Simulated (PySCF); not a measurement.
## A study: C₃H₆O, SMILES `CCC=O`

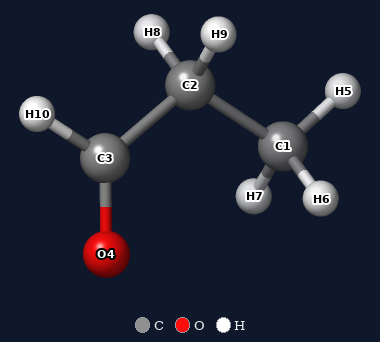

The molecule, with its atoms numbered as below. No frequency check shows the geometry to be a minimum.

Coordinates in Å:

```
C1       1.4224   -0.5122   -0.0006
C2       0.5506    0.7355    0.0016
C3      -0.9164    0.4190   -0.0010
O4      -1.3988   -0.6769    0.0009
H5       2.4756   -0.2441   -0.0010
H6       1.2128   -1.1166    0.8772
H7       1.2116   -1.1141   -0.8816
H8       0.7531    1.3565   -0.8764
H9       0.7543    1.3540    0.8798
H10     -1.5567    1.3260   -0.0049
```

Part 1: Bonding charge

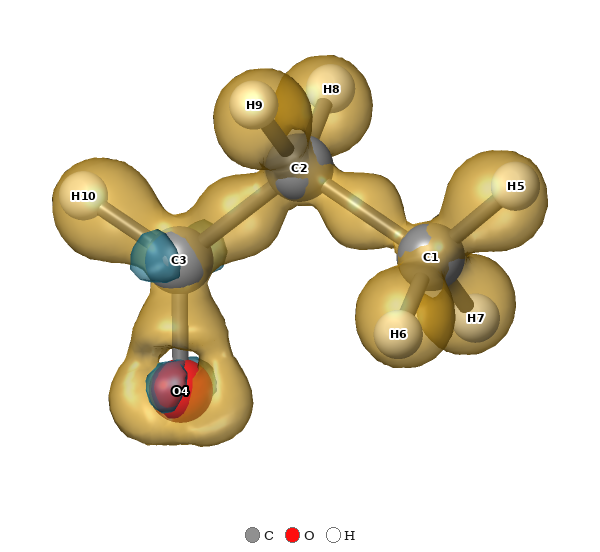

Deformation density (molecule less spherical, spin-averaged free atoms at the same positions), surfaces at ±0.2 e/Å³; yellow: gain, teal: loss.

Method: ωB97X/aug-cc-pVDZ; geometry: GFN2-xTB; program: PySCF.

Q: How much density has each bond gained at its critical point, relative to the free atoms?

A: C3–H10: +0.75 e/Å³ at the bond critical point (bond length 1.11 Å). C1–H6 and C1–H7: +0.70 e/Å³ at the bond critical point (bond length 1.09 Å). C1–H5: +0.69 e/Å³ at the bond critical point (bond length 1.09 Å). C2–H9 and C2–H8: +0.67 e/Å³ at the bond critical point (bond length 1.09 Å). C3–O4: +0.63 e/Å³ at the bond critical point (bond length 1.20 Å). C2–C3: +0.55 e/Å³ at the bond critical point (bond length 1.50 Å). C1–C2: +0.45 e/Å³ at the bond critical point (bond length 1.52 Å). In all, 2.4 electrons gather in the regions of gain relative to the promolecule.

Q: Where do the Hirshfeld charges lie?

A: The highest Hirshfeld charge is on C3 (+0.13 e), the lowest on O4 (−0.22 e).

Part 2: Bond critical points

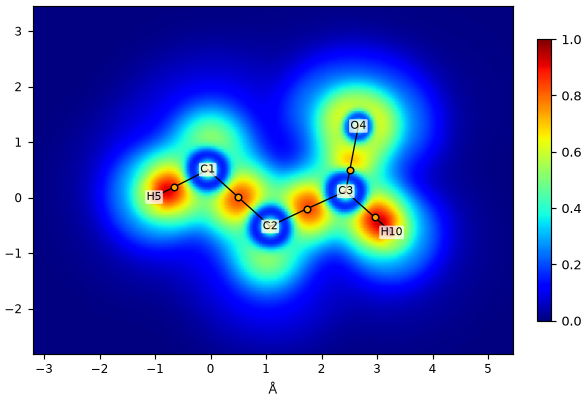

Localised orbital locator (LOL) in the plane of C1, C2, C3, O4, H5 and H10, with bond paths and bond critical points (dots).

Q: What values does LOL take at the bond critical points in this plane?

A: C3–H10: about 0.91; C1–H5: about 0.88; C2–C3: about 0.83; C1–C2: about 0.82; C3–O4: about 0.44. Values above 0.5 mark slow, localised electrons, as in shared pairs; low values at a critical point mark a polar or closed-shell contact whose critical point lies between the shells.

Q: Where along C3–O4 does the critical point lie?

A: 0.39 Å from C3 and 0.81 Å from O4.

Part 3: Local ionisation energy

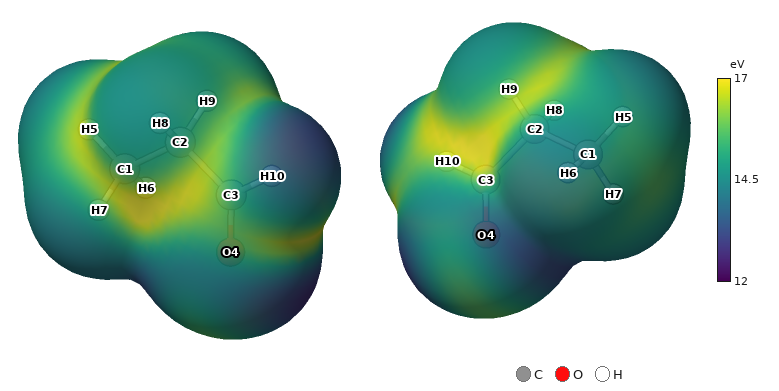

Average local ionisation energy on the surface of electron density 0.001 a.u. (back view left, front view right).

Q: Locate the minima of the map.

A: The lowest value is 12.6 eV, 1.8 Å from O4. Further minima include 13.0 eV, near O4 (1.89 Å) and H7 (2.10 Å); 13.1 eV, 1.4 Å from H10; 14.2 eV, 1.3 Å from H5. For comparison, the highest occupied orbital lies at −9.9 eV.

Q: What volume does the surface enclose, and what is the dipole moment?

A: About 91 Å³; the dipole moment is 2.8 D.

Part 4: Localised orbitals

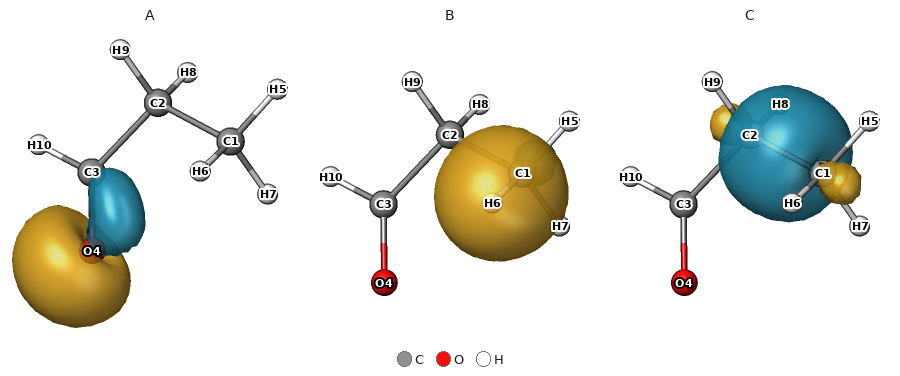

Foster–Boys orbitals, occupied; each surface holds about 85 % of the orbital's density. Energies are diagonal elements of the Fock matrix.

PySCF calculation, B3LYP/def2-SVPD, gas phase; geometry: GFN2-xTB.

Q: Name the orbitals, with their atomic make-up and energies.

A: By panel:
- A: lone pair on O4 (sp1.9-type) (O4 96 %, C3 3 %; −12.9 eV)
- B: σ bond C1–H6 (C1 55 %, H6 44 %; −13.0 eV)
- C: σ bond C2–C1 (C2 51 %, C1 49 %; −14.2 eV)

Q: How do all the valence pairs divide up?

A: 12 pairs: 8 σ bonds, 2 bent bonds and 2 lone pairs.

Of two timed runs behind this (inputs of 10 atoms), the shorter took 12 s of wall time and the longer 14 s, on one thread of Arm Neoverse V2. The hosts were shared with other jobs.
